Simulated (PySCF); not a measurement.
TaCl (quintet)

```xyz
2

Ta    0.0000    0.0000   -0.3725
Cl    0.0000    0.0000    1.9275
```

Core potentials replace the inner electrons of Ta.

The calculation used PBE0/def2-TZVPP, non-relativistic Hamiltonian with scalar-relativistic core potentials where named, at a bond length of 2.300 Å in PySCF 2.14.0.

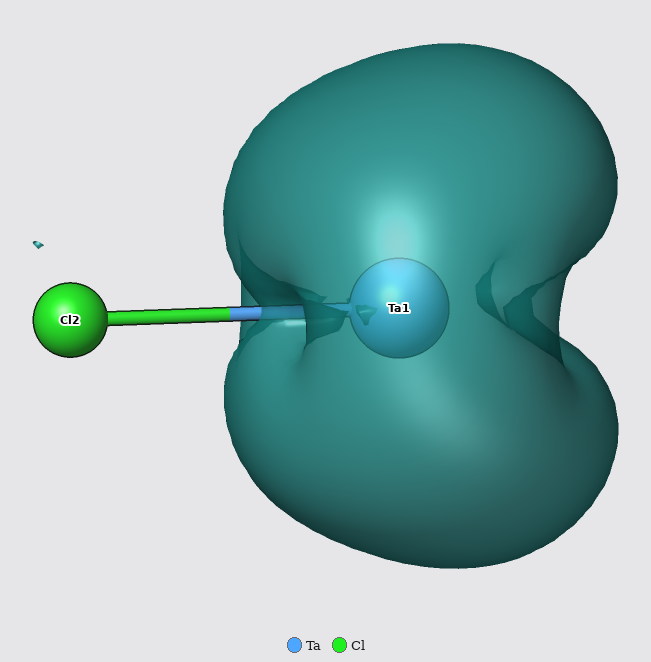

Figure 1. Isosurfaces of the spin density at +0.05 (teal) and −0.05 e/Å³ (pink), seen from one side.

> Which atoms carry the spin?

The unpaired spin (4 electrons) lies mostly on Ta1 (about 3.9) and Cl2 (about 0.1), in electrons by Hirshfeld's partition.

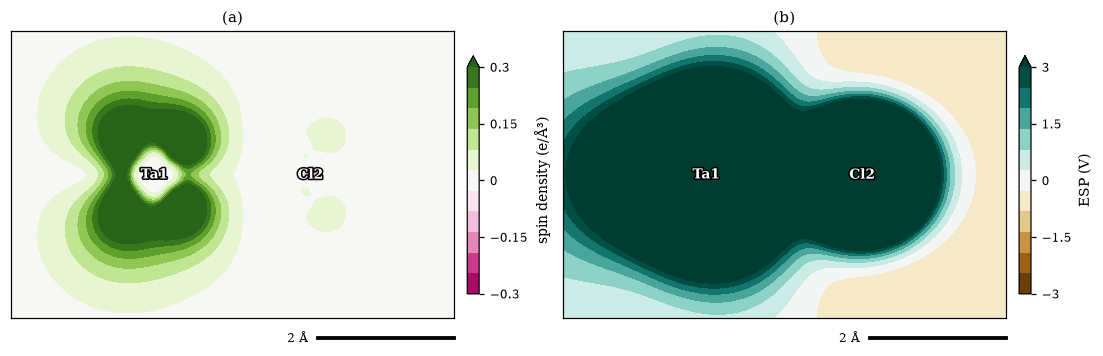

Figure 2. (a) spin density; (b) molecular electrostatic potential on a plane that holds the molecular axis.

> What do the fields say about this system?

- The section cuts through Ta and Cl sites.
- In this plane, outside the dense part of the molecule, the potential is most negative (−0.8 V) near Cl2.

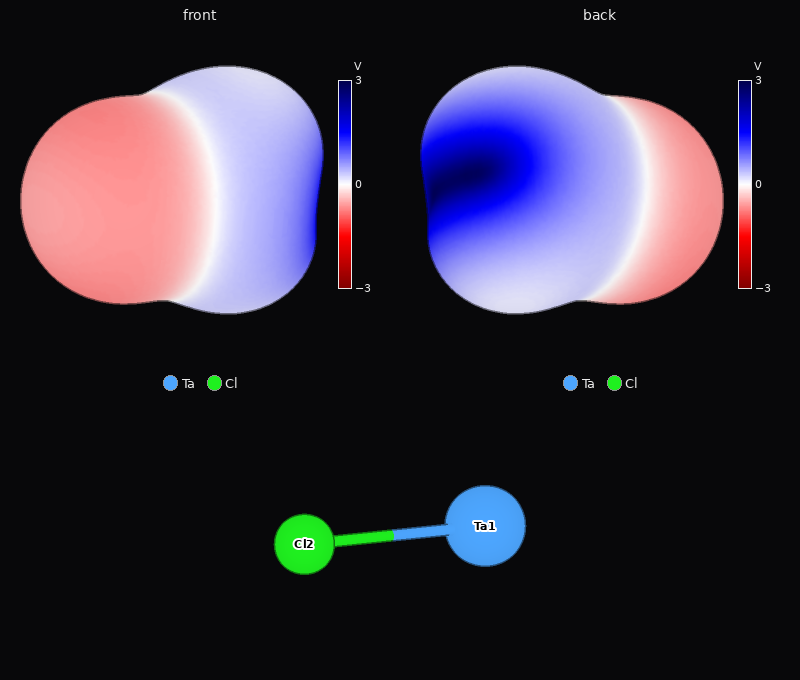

Figure 3. The molecular electrostatic potential painted on the density surface at 0.001 e/bohr³, seen from the front and from behind; red is negative and blue positive. The bare structure is drawn below in the same view.

> Where is the surface potential most negative and most positive?

The most negative region (about −0.7 V) lies over Cl2, the most positive (about +2.8 V) over Ta1.
